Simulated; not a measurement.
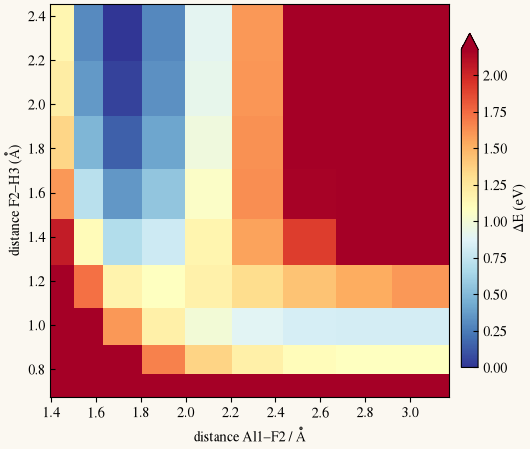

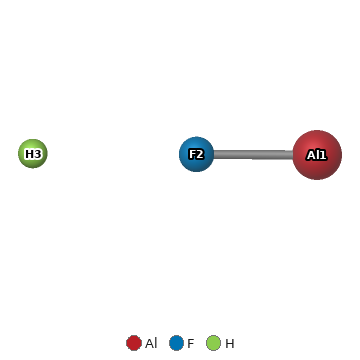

Energy landscape of the system Al + FH, spin multiplicity 2. Coordinates scanned: (1) distance Al1–F2; (2) distance F2–H3. Nothing is relaxed (the angle Al1–F2–H3 is fixed at 180 degrees). The scan uses a 9 × 9 grid. All energies are given in eV relative to the lowest grid point. Energies and slopes of some neighbouring points disagree (a jump in structure or state, or too coarse a mesh). These are results of an electronic-structure code, UKS PBE-D4/aug-cc-pVTZ, not measurements.

In the figure: one coloured cell a grid point, one colour for all values above the top of the scale. The second picture is the structure at the lowest point.

Question: Describe this landscape.

Answer: The lowest grid point is at distance Al1–F2 = 1.712 Å, distance F2–H3 = 2.328 Å. It lies in a valley that leaves the map towards separated partners. Some other grid points that lie below all their computed neighbours, which need not make them true minima: distance Al1–F2 = 2.793 Å, distance F2–H3 = 0.992 Å (0.82 eV higher). The highest grid point, distance Al1–F2 = 1.448 Å, distance F2–H3 = 0.728 Å, lies 6.45 eV above the lowest.

Grid values (eV):

```csv
"distance F2–H3 ↓, distance Al1–F2 →",1.448,1.555,1.712,1.895,2.098,2.316,2.549,2.793,3.048
2.328,1.15,0.30,0.00,0.29,0.90,1.60,2.29,2.92,3.47
2.073,1.21,0.36,0.05,0.33,0.92,1.60,2.28,2.90,3.42
1.829,1.35,0.48,0.15,0.41,0.97,1.62,2.26,2.82,3.28
1.596,1.60,0.71,0.35,0.56,1.06,1.63,2.17,2.61,2.95
1.378,2.04,1.12,0.69,0.80,1.16,1.56,1.91,2.18,2.39
1.175,2.72,1.73,1.17,1.08,1.19,1.32,1.43,1.52,1.59
0.992,3.55,2.41,1.59,1.19,1.00,0.89,0.83,0.82,0.82
0.835,4.60,3.32,2.27,1.67,1.36,1.19,1.11,1.08,1.08
0.728,6.45,5.10,4.02,3.40,3.06,2.88,2.78,2.75,2.74
```

Each point was launched as `dft run input.yaml --threads 1 --pin off --max-ram 2048MiB --backend cpu --events-out ev --progress --plain --runs-dir out`. Time for the 81 points that were run: 7.1 min on 1 thread of Intel(R) Xeon(R) Platinum 8488C (Sapphire Rapids), with other jobs on the host.
